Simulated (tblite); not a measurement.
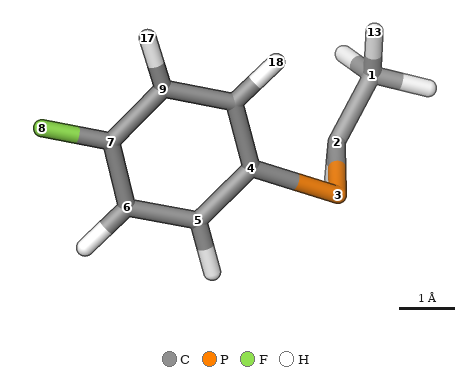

Fig. 1: The starting structure (stick view, seen at a tilt; atoms are numbered from 1 in the order of the input). Bond lengths as drawn: C–C 1.38 to 1.49 Å, C–F 1.35 Å, C–H 1.08 to 1.10 Å and C–P 1.74 to 1.86 Å.

## C$_{8}$H$_{8}$FP: saddle-point search

System: C$_{8}$H$_{8}$FP.
Method: GFN2-xTB saddle search (eigenvector following) and harmonic vibrations, gas phase (tblite 0.8.0).

### Input
```
{"job": {"xc": "GFN2-xTB", "basis": "xTB", "kind": "saddle"}, "charge": 0, "multiplicity": 1}
C     -3.304488     0.528859     0.199745
C     -2.272511    -0.538963     0.131826
P     -1.238147    -1.248960    -1.070082
C      0.403091    -0.477521    -0.673239
C      1.224999    -1.365685     0.008636
C      2.424333    -0.945388     0.548940
C      2.802575     0.372191     0.362137
F      3.980454     0.796026     0.868476
C      2.012551     1.275902    -0.328382
C      0.806649     0.840512    -0.852078
H     -4.238341     0.137942    -0.218911
H     -3.503029     0.797269     1.240165
H     -3.016756     1.428706    -0.346372
H     -2.586343    -1.397541     0.750134
H      0.917008    -2.392743     0.125086
H      3.055269    -1.625529     1.100481
H      2.358927     2.294328    -0.441986
H      0.173758     1.520594    -1.404574
```

The first line tells a small driver script what to run in tblite; the rest is the geometry in Å.

Launched with:
```bash
OMP_NUM_THREADS=1 python <driver script> task.json out
```

### What the program printed
```
step      E/eV     max force
  0    -771.12461   1.2609
  1    -771.31333   1.0225
  2    -771.48424   0.7901
  3    -771.65877   0.6334
  4    -771.82508   0.5287
  5    -771.97404   0.4205
  6    -772.08003   0.3610
  7    -772.16420   0.3106
  8    -772.23271   0.2724
  9    -772.30298   0.2393
 10    -772.37305   0.4232
 11    -772.32245   0.2285
 12    -772.34681   0.2196
 13    -772.39065   0.2075
 14    -772.43189   0.2273
 15    -772.47537   0.2511
 16    -772.51547   0.1565
 17    -772.55108   0.1806
 18    -772.58273   0.1845
 19    -772.61006   0.1385
 20    -772.63724   0.2221
 21    -772.66776   0.1468
 22    -772.69404   0.1290
 23    -772.71733   0.1199
 24    -772.73728   0.1276
 25    -772.75583   0.1271
 26    -772.75634   0.1093
 27    -772.75246   0.1941
 28    -772.75623   0.0742
 29    -772.75518   0.0894
 30    -772.75377   0.1011
 31    -772.75120   0.0746
 32    -772.74791   0.1231
 33    -772.74565   0.1394
 34    -772.74432   0.1344
 35    -772.74390   0.1884
 36    -772.74778   0.1486
 37    -772.75241   0.2204
 38    -772.75985   0.3068
 39    -772.76517   0.3885
 40    -772.77441   0.1235
 41    -772.78318   0.1162
 42    -772.78584   0.1217
 43    -772.78665   0.0260
 44    -772.78691   0.0211
 45    -772.78257   0.3168
 46    -772.78703   0.0153
 47    -772.78690   0.0094
 48    -772.78691   0.0000
lowest wavenumbers (cm-1): -71.2 91.3 145.8 202.4 217.8 227.5
```

### Trajectory as extended XYZ (Å, eV, eV/Å), 12 frames, from step=0 to step=48
```
18
Properties=species:S:1:pos:R:3:forces:R:3 step=0 energy=-771.12461
C    -3.3045    0.5289    0.1997    0.7030   0.6330   0.1800
C    -2.2725   -0.5390    0.1318   -0.3500  -0.7800   0.0950
P    -1.2381   -1.2490   -1.0701    0.5740  -0.5820   0.9600
C     0.4031   -0.4775   -0.6732   -0.2370   0.8550  -0.6190
C     1.2250   -1.3657    0.0086   -0.0150  -0.0310   0.0070
C     2.4243   -0.9454    0.5489    0.0250   0.0310  -0.0790
C     2.8026    0.3722    0.3621   -0.0170   0.0470   0.0190
F     3.9805    0.7960    0.8685   -0.0140  -0.0110   0.0240
C     2.0126    1.2759   -0.3284    0.0200  -0.0070  -0.0260
C     0.8066    0.8405   -0.8521    0.0130   0.0330   0.0440
H    -4.2383    0.1379   -0.2189    0.1360   0.0450   0.0190
H    -3.5030    0.7973    1.2402    0.0090   0.0200  -0.0630
H    -3.0168    1.4287   -0.3464   -0.0320  -0.0440   0.0230
H    -2.5863   -1.3975    0.7501   -0.7410  -0.1230  -0.5720
H     0.9170   -2.3927    0.1251   -0.0570  -0.0820   0.0140
H     3.0553   -1.6255    1.1005    0.0260   0.0420  -0.0380
H     2.3589    2.2943   -0.4420   -0.0840  -0.0750  -0.0400
H     0.1738    1.5206   -1.4046    0.0400   0.0300   0.0500
18
Properties=species:S:1:pos:R:3:forces:R:3 step=4 energy=-771.82508
C    -3.2786    0.5887    0.1625    0.2140   0.0250   0.0460
C    -2.3952   -0.6179    0.1257   -0.2460  -0.3390  -0.0240
P    -1.1723   -1.4262   -0.7181    0.0480  -0.0150   0.4030
C     0.4258   -0.4985   -0.6753   -0.1290   0.0820   0.0360
C     1.3192   -1.3862   -0.0617   -0.0300   0.0490   0.0130
C     2.5082   -0.9556    0.4788    0.0580   0.0860  -0.0450
C     2.8245    0.3864    0.3488   -0.0080   0.0240  -0.0020
F     3.9796    0.8353    0.8837   -0.0200   0.0550  -0.0030
C     1.9896    1.2800   -0.3002    0.0150   0.0080  -0.0100
C     0.7818    0.8356   -0.8181   -0.0490  -0.0190   0.0590
H    -4.2565    0.2155   -0.1656    0.0520   0.2710  -0.0080
H    -3.4147    0.9553    1.1839    0.1400  -0.0040  -0.0800
H    -2.9901    1.4180   -0.4808    0.2350  -0.1220   0.0670
H    -2.9065   -1.4275    0.6567   -0.3880  -0.1000  -0.3450
H     1.0320   -2.4264    0.0277    0.0480   0.0100   0.0150
H     3.1526   -1.6284    1.0224    0.0970   0.0360  -0.0950
H     2.2784    2.3196   -0.3560   -0.0170  -0.0390  -0.0780
H     0.1222    1.5323   -1.3146   -0.0210  -0.0070   0.0510
18
Properties=species:S:1:pos:R:3:forces:R:3 step=8 energy=-772.23271
C    -3.1512    0.6383    0.1072    0.0650  -0.0060  -0.1210
C    -2.4896   -0.6990    0.1825   -0.1490  -0.0350  -0.0840
P    -1.1797   -1.5613   -0.4188   -0.0340   0.0140   0.0730
C     0.3722   -0.5731   -0.5839    0.0020  -0.0680   0.1360
C     1.3849   -1.4287   -0.1181   -0.0500   0.0340   0.0490
C     2.5711   -0.9457    0.3850    0.0450   0.0610  -0.0040
C     2.7704    0.4248    0.3574    0.0050  -0.0210  -0.0310
F     3.8680    0.9390    0.9522    0.0130   0.0210  -0.1280
C     1.8721    1.2778   -0.2614   -0.0280  -0.0190   0.0170
C     0.6649    0.7801   -0.7310   -0.0540  -0.0410   0.0840
H    -4.1441    0.4570   -0.3296    0.2000   0.1780   0.0310
H    -3.3260    1.0556    1.1016    0.1420  -0.0130  -0.0360
H    -2.6309    1.3735   -0.5103    0.0700  -0.1870   0.1670
H    -3.1478   -1.4263    0.6632   -0.1360  -0.0030  -0.2360
H     1.1920   -2.4947   -0.1104    0.0150   0.0470   0.0880
H     3.2988   -1.6047    0.8355    0.0340   0.0810  -0.0840
H     2.1088    2.3295   -0.3223   -0.0550  -0.0070  -0.0240
H    -0.0340    1.4578   -1.1987   -0.0850  -0.0360   0.1020
18
Properties=species:S:1:pos:R:3:forces:R:3 step=13 energy=-772.39065
C    -3.0674    0.6568    0.0381    0.0520   0.0020  -0.0210
C    -2.5253   -0.7173    0.2255   -0.0460  -0.0270  -0.0820
P    -1.1938   -1.6232   -0.2443   -0.0490  -0.0070   0.0080
C     0.3309   -0.6181   -0.4908    0.0090  -0.0430   0.0970
C     1.4033   -1.4489   -0.1297   -0.0120   0.0180   0.0660
C     2.6059   -0.9393    0.3062    0.0110   0.0150  -0.0030
C     2.7505    0.4365    0.3316   -0.0120   0.0280  -0.0550
F     3.8554    0.9704    0.8932    0.0360   0.0340  -0.1460
C     1.7883    1.2758   -0.2060   -0.0200  -0.0260   0.0220
C     0.5741    0.7486   -0.6188   -0.0400  -0.0230   0.0730
H    -4.0068    0.5532   -0.5156    0.0810   0.1080   0.0080
H    -3.3187    1.1213    0.9941    0.1070  -0.0280  -0.0090
H    -2.4083    1.3146   -0.5210    0.0670  -0.0340   0.0650
H    -3.2472   -1.3789    0.7038   -0.0950  -0.0140  -0.1840
H     1.2507   -2.5197   -0.1526    0.0060   0.0010   0.1010
H     3.3919   -1.5843    0.6683    0.0230   0.0550  -0.0480
H     1.9848    2.3364   -0.2508   -0.0560  -0.0060  -0.0070
H    -0.1682    1.4163   -1.0312   -0.0620  -0.0520   0.1140
18
Properties=species:S:1:pos:R:3:forces:R:3 step=17 energy=-772.55108
C    -3.1216    0.6534   -0.0557    0.0380   0.0340  -0.0140
C    -2.6064   -0.7226    0.1783    0.0420  -0.0910  -0.0560
P    -1.2049   -1.6144   -0.0640   -0.1260   0.0270   0.0320
C     0.3234   -0.6137   -0.2900    0.0290  -0.0320   0.0700
C     1.4235   -1.4474   -0.0402    0.0550   0.0400   0.0620
C     2.6784   -0.9435    0.2335   -0.0450  -0.0180  -0.0120
C     2.8397    0.4302    0.2277   -0.0160   0.0730  -0.0360
F     4.0305    0.9547    0.5972   -0.1110  -0.0120  -0.1420
C     1.8095    1.2787   -0.1464   -0.0280  -0.0630   0.0200
C     0.5505    0.7566   -0.4059    0.0260   0.0280   0.0590
H    -4.0204    0.5679   -0.6748    0.0850   0.0900   0.0230
H    -3.4293    1.1188    0.8848    0.0850  -0.0310  -0.0350
H    -2.4136    1.3041   -0.5601    0.0390  -0.0270   0.0440
H    -3.3848   -1.3890    0.5513   -0.0180   0.0060  -0.1300
H     1.2634   -2.5171   -0.0322    0.0160  -0.0030   0.0710
H     3.5057   -1.5906    0.4842   -0.0180   0.0420  -0.0390
H     1.9983    2.3403   -0.1965   -0.0520  -0.0010  -0.0080
H    -0.2419    1.4336   -0.6911   -0.0010  -0.0610   0.0910
18
Properties=species:S:1:pos:R:3:forces:R:3 step=21 energy=-772.66776
C    -3.1043    0.6518   -0.1711    0.0650  -0.0190   0.0010
C    -2.6435   -0.7236    0.1633    0.0520  -0.0630  -0.0320
P    -1.2219   -1.6154    0.1626   -0.1080   0.0360   0.0230
C     0.3075   -0.6249   -0.0860    0.0300  -0.0260   0.0420
C     1.4324   -1.4541    0.0284    0.0350   0.0390   0.0310
C     2.7101   -0.9436    0.1364   -0.0410  -0.0160  -0.0070
C     2.8659    0.4307    0.1174   -0.0230   0.0680  -0.0260
F     4.0997    0.9560    0.2917   -0.1200  -0.0160  -0.0830
C     1.7875    1.2803   -0.0697   -0.0120  -0.0600   0.0190
C     0.5100    0.7514   -0.1688    0.0270   0.0310   0.0320
H    -3.9387    0.5746   -0.8700    0.0030   0.0350  -0.0270
H    -3.4854    1.1486    0.7228    0.0470   0.0110   0.0280
H    -2.3371    1.2726   -0.6195    0.0600  -0.0060  -0.0050
H    -3.4709   -1.3691    0.4582    0.0130   0.0150  -0.0690
H     1.2823   -2.5248    0.0533    0.0090  -0.0030   0.0360
H     3.5691   -1.5862    0.2606   -0.0320   0.0320  -0.0240
H     1.9567    2.3456   -0.1095   -0.0340  -0.0030  -0.0030
H    -0.3194    1.4303   -0.3001    0.0280  -0.0570   0.0640
18
Properties=species:S:1:pos:R:3:forces:R:3 step=26 energy=-772.75634
C    -3.0060    0.6585   -0.2617   -0.0300  -0.0280   0.0160
C    -2.6447   -0.7360    0.1232   -0.0150   0.0170  -0.0160
P    -1.2504   -1.6439    0.3309   -0.0350   0.0400   0.0140
C     0.2826   -0.6579    0.0966    0.0170  -0.0180   0.0210
C     1.4258   -1.4677    0.0990   -0.0030   0.0270   0.0060
C     2.6966   -0.9304    0.0633   -0.0170   0.0050  -0.0080
C     2.8251    0.4464    0.0138   -0.0220   0.0250  -0.0080
F     4.0600    0.9930    0.0015   -0.0550  -0.0110  -0.0300
C     1.7193    1.2785   -0.0091    0.0050  -0.0310   0.0140
C     0.4525    0.7239    0.0448    0.0080   0.0160   0.0240
H    -3.8204    0.6324   -0.9904    0.0470  -0.0060   0.0550
H    -3.3772    1.1977    0.6166    0.0670  -0.0300  -0.0810
H    -2.1817    1.2151   -0.6942    0.0060  -0.0230  -0.0240
H    -3.5222   -1.3502    0.3230    0.0300   0.0320  -0.0230
H     1.3019   -2.5411    0.1439   -0.0010   0.0080   0.0030
H     3.5770   -1.5545    0.0874   -0.0240   0.0160  -0.0200
H     1.8581    2.3480   -0.0520   -0.0070  -0.0060   0.0130
H    -0.3963    1.3881    0.0631    0.0290  -0.0310   0.0430
18
Properties=species:S:1:pos:R:3:forces:R:3 step=30 energy=-772.75377
C    -2.9968    0.6712   -0.2220   -0.0380  -0.0140   0.0100
C    -2.6437   -0.7515    0.0517   -0.0390   0.0260  -0.0020
P    -1.2533   -1.6653    0.2524    0.0060   0.0160   0.0160
C     0.2816   -0.6651    0.1059   -0.0050  -0.0090   0.0120
C     1.4281   -1.4679    0.1487   -0.0090   0.0040  -0.0010
C     2.6957   -0.9252    0.1056   -0.0020   0.0140  -0.0090
C     2.8178    0.4495    0.0059   -0.0060  -0.0050  -0.0020
F     4.0487    1.0006   -0.0369   -0.0130  -0.0020  -0.0100
C     1.7092    1.2751   -0.0397   -0.0020  -0.0010   0.0100
C     0.4458    0.7157    0.0235   -0.0050  -0.0060   0.0180
H    -3.8681    0.7104   -0.8799    0.0530  -0.0090   0.0490
H    -3.2747    1.1682    0.7139    0.0540  -0.0240  -0.0820
H    -2.1934    1.2316   -0.6885   -0.0030  -0.0220  -0.0270
H    -3.5228   -1.3826    0.1746    0.0240   0.0320  -0.0020
H     1.3091   -2.5400    0.2256    0.0000   0.0060  -0.0060
H     3.5785   -1.5436    0.1533   -0.0060   0.0060  -0.0170
H     1.8430    2.3435   -0.1146   -0.0080  -0.0060   0.0150
H    -0.4046    1.3755    0.0203   -0.0020  -0.0070   0.0300
18
Properties=species:S:1:pos:R:3:forces:R:3 step=34 energy=-772.74432
C    -2.9873    0.6852   -0.1327   -0.0410   0.0110   0.0060
C    -2.6429   -0.7632   -0.0247   -0.0110   0.0250  -0.0010
P    -1.2516   -1.6941    0.0764   -0.0140   0.0340   0.0080
C     0.2795   -0.6791    0.0418    0.0160  -0.0160   0.0090
C     1.4283   -1.4680    0.1826   -0.0150   0.0170  -0.0020
C     2.6922   -0.9145    0.1917   -0.0070   0.0010  -0.0050
C     2.8092    0.4560    0.0434   -0.0230   0.0160  -0.0020
F     4.0367    1.0164    0.0446   -0.0150   0.0020  -0.0040
C     1.6983    1.2679   -0.1011    0.0120  -0.0180   0.0090
C     0.4378    0.6983   -0.0925   -0.0040   0.0040   0.0120
H    -3.9600    0.7964   -0.6182    0.0930  -0.0150   0.0670
H    -3.0638    1.1307    0.8660    0.0470  -0.0380  -0.1200
H    -2.2576    1.2503   -0.7073   -0.0410  -0.0260   0.0040
H    -3.5202   -1.4038    0.0306    0.0050   0.0140   0.0040
H     1.3138   -2.5378    0.2910   -0.0020   0.0030  -0.0040
H     3.5763   -1.5221    0.3102   -0.0160   0.0110  -0.0120
H     1.8268    2.3334   -0.2145   -0.0010  -0.0040   0.0110
H    -0.4153    1.3480   -0.1874    0.0210  -0.0210   0.0200
18
Properties=species:S:1:pos:R:3:forces:R:3 step=39 energy=-772.76517
C    -2.9128    0.6933   -0.0747   -0.0430   0.2500   0.0230
C    -2.6340   -0.7720   -0.0963   -0.0190   0.0150   0.0170
P    -1.2600   -1.7308   -0.0649    0.0150  -0.0320   0.0050
C     0.2612   -0.7078    0.0008   -0.0190   0.0160   0.0030
C     1.4129   -1.4730    0.2105    0.0210  -0.0160   0.0040
C     2.6646   -0.8951    0.2609    0.0040  -0.0010   0.0000
C     2.7652    0.4734    0.0854    0.0230  -0.0140   0.0060
F     3.9816    1.0555    0.1229    0.0090  -0.0020   0.0030
C     1.6503    1.2610   -0.1288   -0.0160   0.0170   0.0040
C     0.4021    0.6677   -0.1648    0.0070  -0.0020   0.0040
H    -3.9817    0.8655   -0.2532    0.2990   0.0180   0.0830
H    -2.6495    1.1332    0.9029   -0.0570  -0.1370  -0.3590
H    -2.3468    1.2232   -0.8534   -0.2290  -0.1230   0.2060
H    -3.5285   -1.3880   -0.1180    0.0070  -0.0020  -0.0050
H     1.3118   -2.5421    0.3356    0.0040  -0.0020   0.0000
H     3.5529   -1.4832    0.4274    0.0160  -0.0100   0.0010
H     1.7659    2.3251   -0.2649   -0.0030   0.0050   0.0070
H    -0.4550    1.2940   -0.3274   -0.0190   0.0200  -0.0010
18
Properties=species:S:1:pos:R:3:forces:R:3 step=43 energy=-772.78665
C    -2.8942    0.6936   -0.1654    0.0020  -0.0230   0.0120
C    -2.6365   -0.7739   -0.0682   -0.0030   0.0040   0.0010
P    -1.2683   -1.7349    0.0588   -0.0010   0.0080  -0.0010
C     0.2536   -0.7102    0.0635    0.0030  -0.0030  -0.0010
C     1.4161   -1.4789    0.1949   -0.0030   0.0020  -0.0030
C     2.6685   -0.9002    0.2054    0.0000   0.0030   0.0010
C     2.7581    0.4748    0.0810   -0.0030  -0.0010   0.0000
F     3.9743    1.0590    0.0853   -0.0010   0.0000   0.0030
C     1.6322    1.2669   -0.0489    0.0040  -0.0010   0.0020
C     0.3840    0.6716   -0.0566    0.0000  -0.0030  -0.0010
H    -3.9633    0.8827   -0.2297   -0.0160  -0.0030   0.0020
H    -2.5116    1.2174    0.7113    0.0150   0.0120   0.0080
H    -2.4239    1.1210   -1.0513    0.0040  -0.0010  -0.0200
H    -3.5354   -1.3834   -0.0724    0.0050   0.0070  -0.0030
H     1.3227   -2.5519    0.2889    0.0000   0.0020  -0.0010
H     3.5650   -1.4919    0.3056   -0.0040   0.0030   0.0010
H     1.7394    2.3366   -0.1433    0.0000  -0.0040   0.0010
H    -0.4806    1.3017   -0.1590    0.0000  -0.0020   0.0000
18
Properties=species:S:1:pos:R:3:forces:R:3 step=48 energy=-772.78691
C    -2.8923    0.6924   -0.1843    0.0000   0.0000   0.0000
C    -2.6369   -0.7724   -0.0522    0.0000   0.0000   0.0000
P    -1.2697   -1.7329    0.0873    0.0000   0.0000   0.0000
C     0.2532   -0.7104    0.0699    0.0000   0.0000   0.0000
C     1.4166   -1.4801    0.1841    0.0000   0.0000   0.0000
C     2.6689   -0.9012    0.1912    0.0000   0.0000   0.0000
C     2.7574    0.4751    0.0819    0.0000   0.0000   0.0000
F     3.9734    1.0597    0.0869    0.0000   0.0000   0.0000
C     1.6307    1.2680   -0.0326    0.0000   0.0000   0.0000
C     0.3826    0.6725   -0.0381    0.0000   0.0000   0.0000
H    -3.9620    0.8813   -0.2472    0.0000   0.0000   0.0000
H    -2.5037    1.2395    0.6758    0.0000   0.0000   0.0000
H    -2.4258    1.0943   -1.0848    0.0000   0.0000   0.0000
H    -3.5368   -1.3800   -0.0416    0.0000   0.0000   0.0000
H     1.3240   -2.5540    0.2684    0.0000   0.0000   0.0000
H     3.5661   -1.4936    0.2791    0.0000   0.0000   0.0000
H     1.7370    2.3386   -0.1160    0.0000   0.0000   0.0000
H    -0.4828    1.3032   -0.1278    0.0000   0.0000   0.0000
```

### Summary

| quantity | value |
| --- | --- |
| outcome | converged |
| total energy | −772.7869 eV |
| point group | Cs |
| hardware | 1 CPU thread, shared host |
| wall time | 36 s |
| peak memory | 0.2 GiB |

Hardware: one thread of Intel Xeon Platinum 8259CL. The machine was shared with other jobs.
